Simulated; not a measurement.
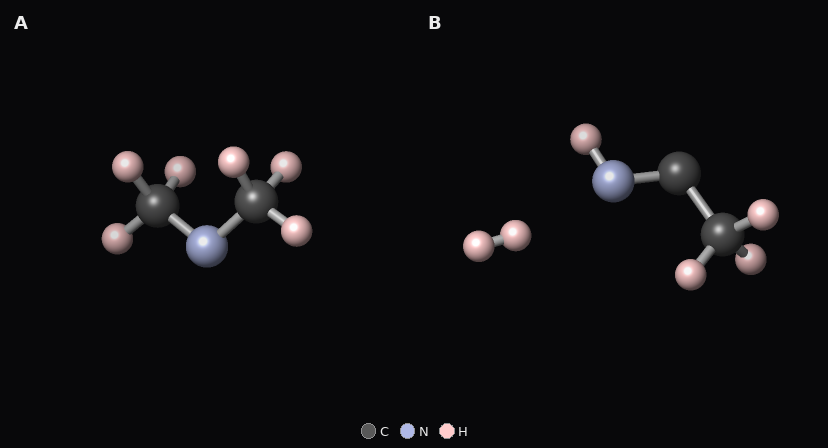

2 stationary structures of one formula. The species has charge −1 and is a spin singlet. Geometries: PBE0-D4/def2-TZVPD. Electronic energies: RHF-CCSD(T) (frozen core)/def2-TZVPPD, without zero-point energy. No frequency run is at hand to confirm each as a minimum. Each is one conformer, not always the lowest.

**Which structure is the most stable?**

A is lowest; B lies 79.3 kJ/mol above it.

Cost: of two timed runs behind this (CCSD(T)/def2-TZVPPD; inputs of 9 atoms), the shorter took 86 s of wall time and the longer 93 s, on 2 threads of Arm Neoverse V1. The hosts were shared, and the program was a development build.
